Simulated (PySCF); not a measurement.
**C₅H₁₀ClOSi (doublet): density, localisation and related maps**

Input

```
{"job": {"kind": "epr", "basis": "pcH-1"}, "charge": 0, "multiplicity": 2}
C      2.752626    -0.434251    -0.340357
C      1.535122    -0.945426    -0.346879
C      0.310004    -0.165264    -0.673059
Cl    -0.350232    -0.811483    -2.213415
C     -0.779578    -0.275349     0.401751
C     -0.201741     0.091825     1.769864
O     -1.849753     0.562010     0.149428
Si    -2.709270     0.939420    -1.192548
H      2.932672     0.605409    -0.558616
H      3.617593    -1.032879    -0.113219
H      1.368480    -1.993261    -0.137829
H      0.538498     0.887691    -0.854955
H     -1.136967    -1.318348     0.424768
H      0.579644    -0.604882     2.058699
H      0.209543     1.097892     1.736859
H     -0.998880     0.067987     2.508201
H     -1.960033     1.813828    -2.089966
H     -3.866490     1.521398    -0.540384
```

Run with:

```sh
OMP_NUM_THREADS=1 python probes_run.py task.json out
```

Geometry: GFN2-xTB.

Computed with UKS B3LYP, pcH-1 on C Cl H O Si, non-relativistic, mean-field spin-orbit, GIAO (PySCF).

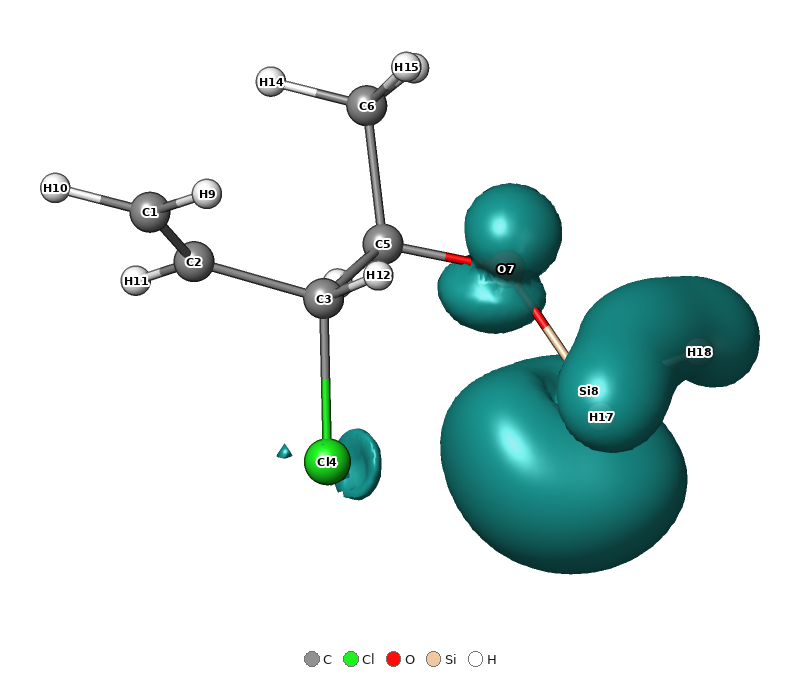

Figure 1. Isosurface of the spin density (α minus β) at +0.015 e/Å³ (teal), seen at an oblique angle.

> Where is the unpaired spin?

The unpaired spin (1 electron) lies mostly on Si8 (about 0.7) and O7 (about 0.1), in electrons by Hirshfeld's partition.

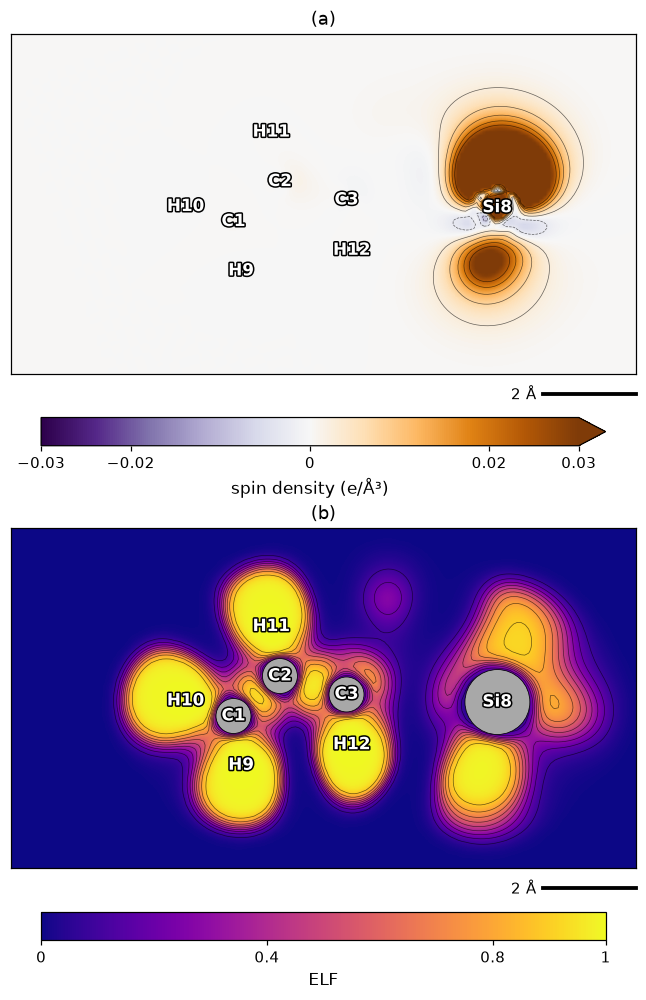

Figure 2. (a) spin density; (b) ELF on the plane of atoms C1, C2 and C3. Grey discs cover the atomic cores in the ELF map.

> Describe what can be read from this map.

Atoms in the plane: C, Si and H. C–C (1.32 Å): the ELF peaks at about 0.95 between the atoms (a multiple bond). C–H (1.08 Å): the ELF climbs to about 1 towards the hydrogen, as it does in any bond to H (a covalent bond by its length). C–C (1.49 Å): the ELF peaks at about 0.95 between the atoms (a covalent bond). The ELF also peaks beside Si8, away from the bonds: non-bonding electrons, paired or unpaired.

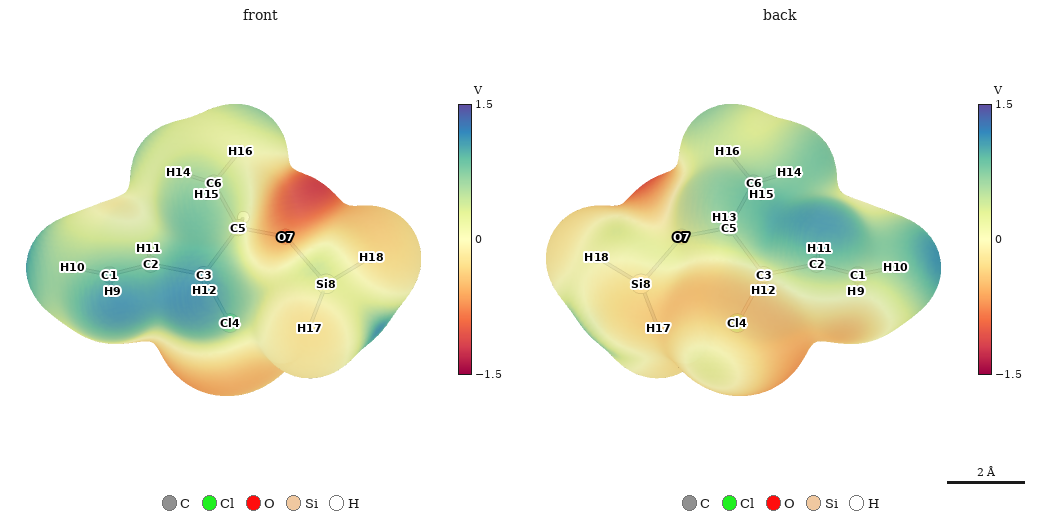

Figure 3. The electrostatic potential painted on the density surface at 0.002 e/bohr³, seen from the front and from behind; the colour scale runs from red (negative) to blue (positive).

> Which sites attract a positive test charge, and which a negative one?

A positive charge is drawn to the negative regions and a negative charge to the positive ones. The most negative region (about −1.1 V, or −25 kcal/mol for a unit charge) lies over O7, the most positive (about +1.1 V, or +25 kcal/mol for a unit charge) over the H and Si atoms. Cl4 shows a σ-hole: about +0.2 V at the tip opposite its bond, against about −0.4 V, or −9 kcal/mol for a unit charge on its flanks. O7 is a likely acceptor of a hydrogen bond.

The PySCF run behind this (18 atoms in its input) took 2 min of wall time on one thread of Arm Neoverse V2, with a peak memory of 1.1 GiB. The host was shared, so the time is rough.
